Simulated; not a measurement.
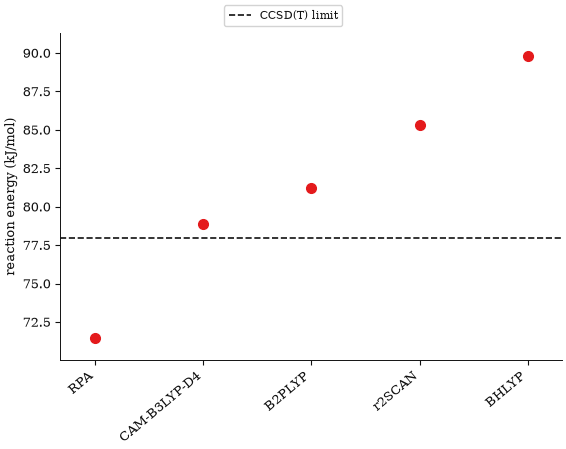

Electronic reaction energy of InH₃S ([SH][InH2]) + CH₅N (CN) → CH₆InN (C[NH][InH2]) + H₂S (S) (SMILES in brackets) at several levels (functionals in def2-TZVPP unless a basis is named), isolated molecules at PBE0-D4 triple-zeta geometries, minima by their frequencies, no zero-point or thermal terms. The line is frozen-core CCSD(T) at the basis limit (MP2 extrapolated from triple and quadruple zeta, plus CCSD(T) less MP2 in a smaller set). RPA and B2PLYP hold a correlation term that converges slowly with the basis, so part of the distance to the limit is basis error. No dispersion term is added to B2PLYP, r2SCAN and BHLYP. Core potentials past Kr.

What range do the values span, the line included?

Answer. From 71.5 kJ/mol (RPA) to 89.8 kJ/mol (BHLYP).

Which level comes closest to the line (CCSD(T) limit), and which misses most?

Answer. Closest CAM-B3LYP-D4 (78.9 kJ/mol), against 78.0 kJ/mol; farthest BHLYP (89.8 kJ/mol).

Known limits of this run: outer-core shells are correlated without core-valence functions, which makes the correlated values less sure; spin-orbit coupling is left out, and with In it can shift these values.
